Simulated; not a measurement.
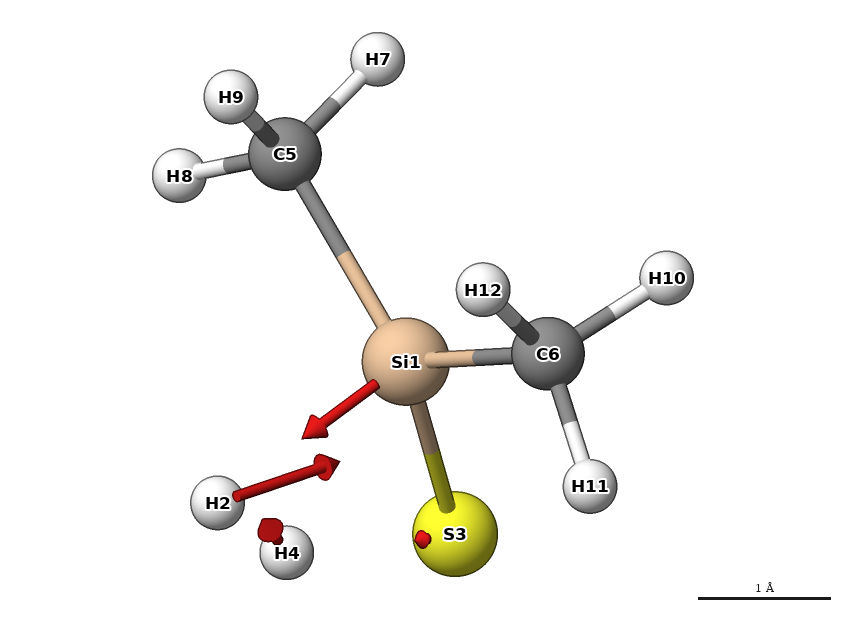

Arrows show the forces on the atoms, 0.8 Å of arrow for 1 eV/Å; forces under a tenth of the largest aren't drawn. Level of theory: PBE0-D4/def2-SVP.

**On which atom is the force largest, and how large is it?**

On H2: 1.33 eV/Å.

List the force components in the frame of the picture (x right, y up, z towards the viewer), in eV/Å.

```tsv
atom	Fx	Fy	Fz
Si1	−0.72	−0.53	0.34
H2	1.00	0.34	−0.82
S3	−0.13	−0.02	0.12
H4	−0.15	0.21	0.35
C5	−0.01	0.00	−0.01
C6	0.01	−0.01	0.00
H7	0.00	0.00	0.00
H8	0.00	0.00	0.00
H9	0.00	0.00	0.00
H10	0.00	0.00	0.00
H11	0.00	0.00	0.00
H12	0.00	0.00	0.00
```

The PBE0-D4/def2-SVP run behind this (12 atoms in its input) needed 66 s of wall time on 4 threads of Arm Neoverse V1. The host was shared with other jobs. The program was a development build.
